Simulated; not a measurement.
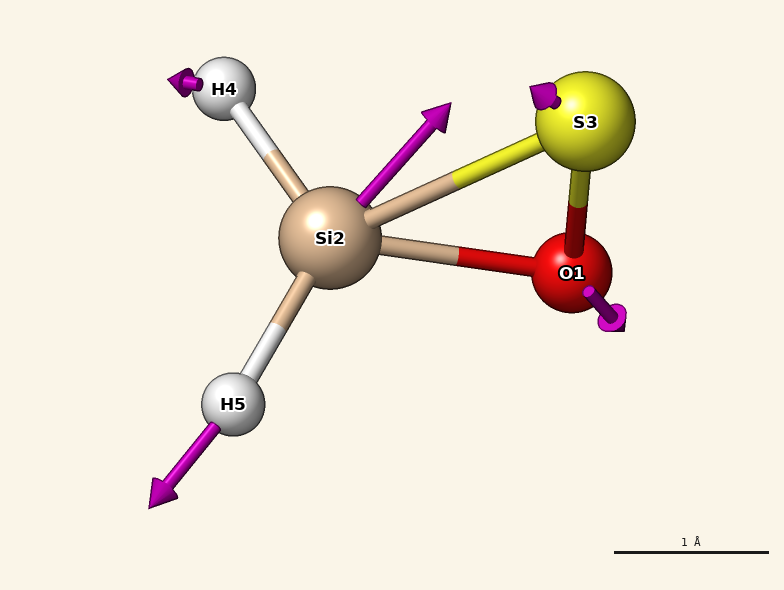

Arrows show the forces on the atoms, 0.4 Å of arrow for 1 eV/Å; forces under a tenth of the largest aren't drawn. Level of theory: ωB97M-V/def2-TZVPP.

Q: On which atom is the force largest, and how large is it?

A: On Si2: 2.25 eV/Å.

Q: Which bond do the forces act along most?

A: Si2–H5, now 1.386 Å: the forces push its atoms apart, so a first step downhill lengthens it.

List the force components in the frame of the picture (x right, y up, z towards the viewer), in eV/Å.

| atom | Fx | Fy | Fz |
| --- | --- | --- | --- |
| O1 | 0.59 | −0.67 | −0.98 |
| Si2 | 1.48 | 1.66 | 0.37 |
| S3 | −0.44 | 0.28 | 0.44 |
| H4 | −0.54 | 0.09 | −0.34 |
| H5 | −1.10 | −1.36 | 0.51 |

Run time: the wB97M-V/def2-TZVPP run behind this (5 atoms in its input) took 2.5 s of wall time on 4 threads (processor not recorded). The program was a development build.
